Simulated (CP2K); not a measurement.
# PBE/DZVP-MOLOPT-SR-GTH (core potential) run of AlNH3OF (SMILES [NH2][Al]([OH])[F])

What is the vertical ionisation energy of AlNH3OF at PBE/DZVP-MOLOPT-SR-GTH (core potential)? 

Program for the calculation: CP2K 2026.2.

2 further runs of the same task are left out: 2 set aside as unsound or not needed. Runs told in other sessions of the task aren't counted.

### Step 1. Starting point

AlNH3OF has 7 atoms, charge 0, and is taken as a singlet. As SMILES, `[NH2][Al]([OH])[F]`. The shape is that of a PBE0-D4/def2-TZVP optimisation. This is one conformer, not always the lowest.

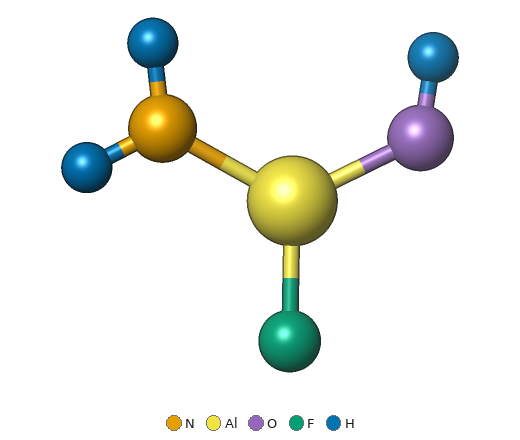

The structure, seen from a chosen angle (nitrogen amber, aluminium yellow, oxygen purple, fluorine teal, hydrogen blue).

### Step 2. A single-point energy at PBE/DZVP-MOLOPT-SR-GTH (core potential)

Contents of job.inp:

```
&GLOBAL
  PROJECT job
  RUN_TYPE ENERGY
  PRINT_LEVEL MEDIUM
&END GLOBAL

&FORCE_EVAL
  METHOD QUICKSTEP
  &DFT
    BASIS_SET_FILE_NAME BASIS_MOLOPT
    POTENTIAL_FILE_NAME GTH_POTENTIALS
    CHARGE 0
    MULTIPLICITY 1
    &QS
      METHOD GPW
      EPS_DEFAULT 1.0E-10
    &END QS
    &MGRID
      CUTOFF 400
      REL_CUTOFF 50
      NGRIDS 4
    &END MGRID
    &POISSON
      PERIODIC NONE
      POISSON_SOLVER MULTIPOLE
    &END POISSON
    &SCF
      SCF_GUESS ATOMIC
      EPS_SCF 1.0E-06
      MAX_SCF 150
      ADDED_MOS 10
      &DIAGONALIZATION
        ALGORITHM STANDARD
      &END DIAGONALIZATION
      &MIXING
        METHOD BROYDEN_MIXING
        ALPHA 0.3
        NBUFFER 8
      &END MIXING
    &END SCF
    &XC
      &XC_FUNCTIONAL PBE
      &END XC_FUNCTIONAL
    &END XC
    &PRINT
      &MOMENTS
        PERIODIC F
        REFERENCE COM
        MAX_MOMENT 1
      &END MOMENTS
      &MO ON
        ENERGIES T
        OCCUPATION_NUMBERS T
        NDIGITS 6
        &EACH
          QS_SCF 0
        &END EACH
        ADD_LAST NUMERIC
      &END MO
      &HIRSHFELD OFF
      &END HIRSHFELD
    &END PRINT
  &END DFT
  &SUBSYS
    &CELL
      ABC [angstrom] 10.6 10.6 8.8
      PERIODIC NONE
    &END CELL
    &COORD
      N     -0.569800     0.926800    -0.530800
      Al    -0.133300    -0.630000     0.151800
      O      1.368400    -1.004200     0.819000
      F     -1.265600    -1.822100     0.146500
      H     -1.473200     1.130200    -0.925100
      H      0.029600     1.732300    -0.586700
      H      2.105200    -0.401000     0.879500
    &END COORD
    &TOPOLOGY
      &CENTER_COORDINATES
      &END CENTER_COORDINATES
    &END TOPOLOGY
    &KIND N
      BASIS_SET DZVP-MOLOPT-SR-GTH-q5
      POTENTIAL GTH-PBE-q5
    &END KIND
    &KIND Al
      BASIS_SET DZVP-MOLOPT-SR-GTH-q3
      POTENTIAL GTH-PBE-q3
    &END KIND
    &KIND O
      BASIS_SET DZVP-MOLOPT-SR-GTH-q6
      POTENTIAL GTH-PBE-q6
    &END KIND
    &KIND F
      BASIS_SET DZVP-MOLOPT-SR-GTH-q7
      POTENTIAL GTH-PBE-q7
    &END KIND
    &KIND H
      BASIS_SET DZVP-MOLOPT-SR-GTH-q1
      POTENTIAL GTH-PBE-q1
    &END KIND
  &END SUBSYS
&END FORCE_EVAL
```

Command:

```sh
OMP_NUM_THREADS=1 cp2k.psmp -i job.inp > job.out 2>&1
```

What it wrote:

```text
CP2K| version string:                                       CP2K version 2026.2
[...]
 GLOBAL| Method name                                                        CP2K
[...]
 GLOBAL| Run type                                                         ENERGY
[...]
 DFT| Spin restricted Kohn-Sham (RKS) calculation                            RKS
 DFT| Multiplicity                                                             1
[...]
 DFT| Charge                                                                   0
[...]
 FUNCTIONAL| PBE:
 QS| Method:                                                                 GPW
[...]
 QS| Density cutoff [a.u.]:                                                200.0
[...]
 QS| Relative density cutoff [a.u.]:                                        25.0
[...]
                             - Atoms:                                          7
[...]
                             - Spherical basis functions:                     67
[...]
 Number of electrons:                                                         24
[...]
     1 NoMix/Diag. 0.30E+00    1.1     1.42173760       -53.6392606557 -5.36E+01
[...]
    20 Broy./Diag. 0.30E+00    1.4     0.00000057       -54.1998599478  6.22E-06
  *** SCF run converged in    20 steps ***
[...]
  Overlap energy of the core charge distribution:               0.00000027529148
  Self energy of the core charge distribution:               -140.56257635319284
  Core Hamiltonian energy:                                     40.31073624365892
  Hartree energy:                                              58.74474174245647
  Exchange-correlation energy:                                -12.69276185605710
  Total energy:                                               -54.19985994784306
[...]
                     Mulliken Population Analysis
 #  Atom  Element  Kind  Atomic population                           Net charge
       1     N        1          5.387173                             -0.387173
       2     Al       2          2.041532                              0.958468
       3     O        3          6.452392                             -0.452392
       4     F        4          7.432003                             -0.432003
       5     H        5          0.900790                              0.099210
       6     H        5          0.906124                              0.093876
       7     H        5          0.879986                              0.120014
 # Total charge                             24.000000                 -0.000000
[...]
  Dipole moment [Debye]
    X=  0.1081902E+01 Y=  0.2991238E+01 Z= -0.6252067E+00  Total=      3.2417430
 ENERGY| Total FORCE_EVAL ( QS ) energy [hartree]            -54.199859947843059
[...]
```

Run time: 28 s. Hardware: 1 thread of Arm Neoverse V1, shared host; peak memory 1.3 GiB.

### Step 3. The doublet cation at the same level

Contents of gas.inp:

```
&GLOBAL
 PROJECT_NAME gas
 RUN_TYPE ENERGY
 PRINT_LEVEL MEDIUM
&END GLOBAL

&FORCE_EVAL
 METHOD QUICKSTEP
 &DFT
  BASIS_SET_FILE_NAME BASIS_MOLOPT
  POTENTIAL_FILE_NAME GTH_POTENTIALS
  CHARGE 1
  MULTIPLICITY 2
  UKS T
  &QS
   METHOD GPW
   EPS_DEFAULT 1.0E-10
  &END QS
  # plane-wave cutoff in Ry
  &MGRID
   CUTOFF 400
   REL_CUTOFF 50
   NGRIDS 4
  &END MGRID
  # isolated system
  &POISSON
   PERIODIC NONE
   POISSON_SOLVER MULTIPOLE
  &END POISSON
  &SCF
   SCF_GUESS ATOMIC
   EPS_SCF 1.0E-05
   MAX_SCF 40
   &OT ON
    MINIMIZER DIIS
    PRECONDITIONER FULL_ALL
   &END OT
   &OUTER_SCF
    EPS_SCF 1.0E-05
    MAX_SCF 2
   &END OUTER_SCF
  &END SCF
  &XC
   &XC_FUNCTIONAL PBE
   &END XC_FUNCTIONAL
  &END XC
  # extra output
  &PRINT
   &MOMENTS
    PERIODIC F
    REFERENCE COM
    MAX_MOMENT 1
   &END MOMENTS
   &MO_CUBES
    NLUMO 2
    NHOMO -1
    WRITE_CUBE F
   &END MO_CUBES
   &HIRSHFELD OFF
   &END HIRSHFELD
  &END PRINT
 &END DFT
 &SUBSYS
  &CELL
   ABC [angstrom] 10.6 10.6 8.8
   PERIODIC NONE
  &END CELL
  &COORD
   UNIT bohr
   N     -1.0767659     1.7513982    -1.0030666
   Al    -0.2519005    -1.1905275     0.2868604
   O      2.5859012    -1.8976630     1.5476857
   F     -2.3916374    -3.4432700     0.2768449
   H     -2.7839445     2.1357685    -1.7481856
   H      0.0559359     3.2735726    -1.1087023
   H      3.9782514    -0.7577802     1.6620141
  &END COORD
  &TOPOLOGY
   &CENTER_COORDINATES
   &END CENTER_COORDINATES
  &END TOPOLOGY
  &KIND N
   BASIS_SET DZVP-MOLOPT-SR-GTH-q5
   POTENTIAL GTH-PBE-q5
  &END KIND
  &KIND Al
   BASIS_SET DZVP-MOLOPT-SR-GTH-q3
   POTENTIAL GTH-PBE-q3
  &END KIND
  &KIND O
   BASIS_SET DZVP-MOLOPT-SR-GTH-q6
   POTENTIAL GTH-PBE-q6
  &END KIND
  &KIND F
   BASIS_SET DZVP-MOLOPT-SR-GTH-q7
   POTENTIAL GTH-PBE-q7
  &END KIND
  &KIND H
   BASIS_SET DZVP-MOLOPT-SR-GTH-q1
   POTENTIAL GTH-PBE-q1
  &END KIND
 &END SUBSYS
&END FORCE_EVAL
```

Command:

```sh
OMP_NUM_THREADS=1 cp2k.psmp -i gas.inp > gas.out 2>&1
```

What it wrote:

```text
CP2K| version string:                                       CP2K version 2026.2
[...]
 GLOBAL| Method name                                                        CP2K
[...]
 GLOBAL| Run type                                                         ENERGY
[...]
 DFT| Spin unrestricted (spin-polarized) Kohn-Sham calculation               UKS
 DFT| Multiplicity                                                             2
[...]
 DFT| Charge                                                                   1
[...]
 FUNCTIONAL| PBE:
 QS| Method:                                                                 GPW
[...]
 QS| Density cutoff [a.u.]:                                                200.0
[...]
 QS| Relative density cutoff [a.u.]:                                        25.0
[...]
                             - Atoms:                                          7
[...]
                             - Spherical basis functions:                     67
[...]
 Number of electrons:                                                         12
[...]
     1 OT DIIS     0.15E+00    1.8     0.13583951       -50.5110493199 -5.05E+01
[...]
     5 OT DIIS     0.15E+00    2.0     0.00000711       -53.8317186645 -1.90E-07
  *** SCF run converged in     5 steps ***
[...]
  Overlap energy of the core charge distribution:               0.00000027529154
  Self energy of the core charge distribution:               -140.56257635319284
  Core Hamiltonian energy:                                     40.02104985231432
  Hartree energy:                                              59.07895056989404
  Exchange-correlation energy:                                -12.36914300884432
  Total energy:                                               -53.83171866453726
[...]
                     Mulliken Population Analysis
 #  Atom  Element  Kind  Atomic population (alpha,beta) Net charge  Spin moment
       1     N        1         2.906397     2.109623    -0.016019     0.796774
       2     Al       2         0.919425     0.956947     1.123628    -0.037522
       3     O        3         3.270787     3.003168    -0.273954     0.267619
       4     F        4         3.676341     3.668630    -0.344972     0.007711
       5     H        5         0.405524     0.420549     0.173926    -0.015025
       6     H        5         0.409845     0.424488     0.165667    -0.014644
       7     H        5         0.411681     0.416595     0.171724    -0.004913
 # Total charge and spin       12.000000    11.000000     1.000000     1.000000
[...]
  Dipole moment [Debye]
    X=  0.1436063E+01 Y=  0.7363726E+01 Z= -0.1986083E+01  Total=      7.7608801
[...]
 HOMO - LUMO gap [eV] :    0.425810
 ENERGY| Total FORCE_EVAL ( QS ) energy [hartree]            -53.831718664537263
[...]
```

Run time: 93 s. Hardware: 1 thread of Arm Neoverse V1, shared host; peak memory 0.94 GiB.

### Step 4. Results

Level: PBE/DZVP-MOLOPT-SR-GTH (core potential).

| quantity | value |
| --- | --- |
| singlet AlNH3OF: total energy | -54.19986 Eh |
| singlet AlNH3OF: dipole moment | 3.24 D |
| singlet AlNH3OF: HOMO energy | -6.28 eV |
| singlet AlNH3OF: LUMO energy | -1.00 eV |
| singlet AlNH3OF: HOMO–LUMO gap | 5.28 eV |
| doublet cation: total energy | -53.83172 Eh |
| doublet cation: HOMO energy (highest over α and β) | -13.95 eV |
| doublet cation: LUMO energy (lowest over α and β) | -13.53 eV |
| doublet cation: ⟨S²⟩ | 0.756 |
| vertical ionisation energy (to the doublet cation) | 10.018 eV |

What this shows: Removing an electron at fixed nuclei costs 10.02 eV (231 kcal/mol). −ε(HOMO) before ionisation, 6.28 eV, is 3.74 eV below this ionisation energy.
